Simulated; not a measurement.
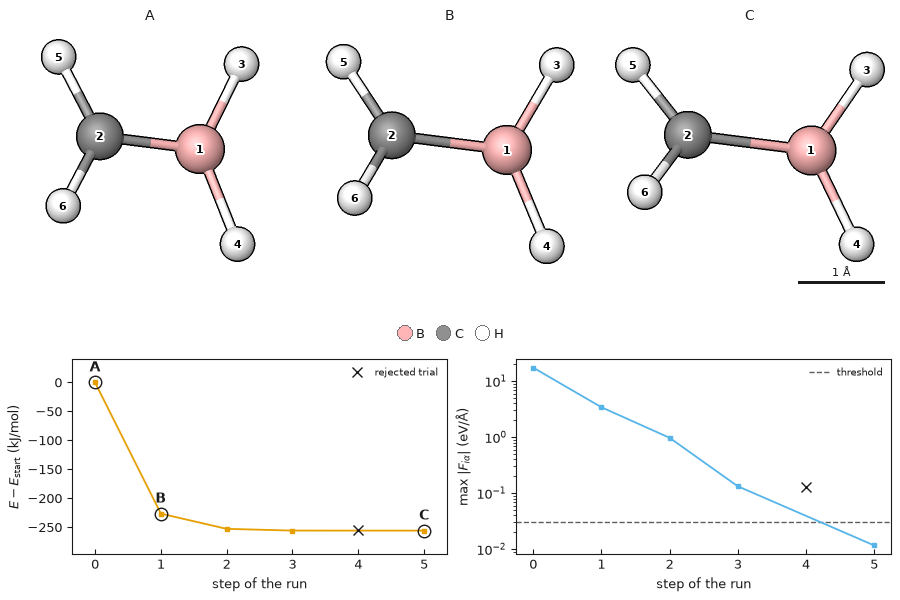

Frames of a relaxation of CH4B (multiplicity 2), marked on the history of the run. Style: ball-and-stick. Shown at a tilt.

Theory: UKS PBE-D4/def2-SVP.

Input
```yaml
crystal:
  periodic: [false, false, false]
  atoms:
    - {symbol: B, position_ang: [0.017447, -0.612750, 0.038158]}
    - {symbol: C, position_ang: [-0.017456, 0.618222, -0.038297]}
    - {symbol: H, position_ang: [1.097116, -1.090867, -0.263576]}
    - {symbol: H, position_ang: [-1.034897, -1.110042, 0.399697]}
    - {symbol: H, position_ang: [0.852207, 1.095940, -0.501648]}
    - {symbol: H, position_ang: [-0.914417, 1.099496, 0.365667]}
basis:
  gaussian: {orbitals: def2-SVP}
magnetization: {spin_polarized: true, initial_magnetization: 1}
hamiltonian: {xc: pbe, dispersion: d4}
relax: {f_tol: 0.03, max_steps: 250}
```

Run as
```bash
dft run in.yaml --threads 2 --pin off --events-out ev --progress --plain --max-ram 4352MiB
```

### What happens along the run?

After 4 accepted moves (5 points after the start) the energy has fallen by 255.8 kJ/mol. Largest force component: 17 eV/Å at the start, 0.012 eV/Å at the end. The line search rejected the trial step at point 4 of the run, counted from 0. The largest moves after the best rigid fit, 0.32 Å, are those of H5 and H6. By element the largest moves are H 0.32 Å, C 0.15 Å, B 0.14 Å. Near-neighbour distances that change, for instance: B1–C2 1.234 → 1.524 Å, C2–H5 1.095 → 1.105 Å. Bond angles that change, for instance: H5–C2–H6 127.9° → 113.5°, H3–B1–H4 132.7° → 118.7°, B1–C2–H5 116.0° → 123.2°. From step 0 to 1: H atoms move most (0.19 Å), energy −226.5 kJ/mol. From step 1 to 5: H atoms move most (0.14 Å), energy −29.3 kJ/mol.

```csv
step,"E − E(0), kJ/mol","largest force component, eV/Å",note
0,0.00,17.4551,
1,-226.47,3.4267,
2,-252.76,0.9744,
3,-255.74,0.1327,
4,-255.59,0.1305,rejected
5,-255.81,0.0116,
```

The run behind this (6 atoms in its input) needed 4.3 s of wall time on 2 threads of Arm Neoverse V1. The host was shared with other jobs. The program was a development build.
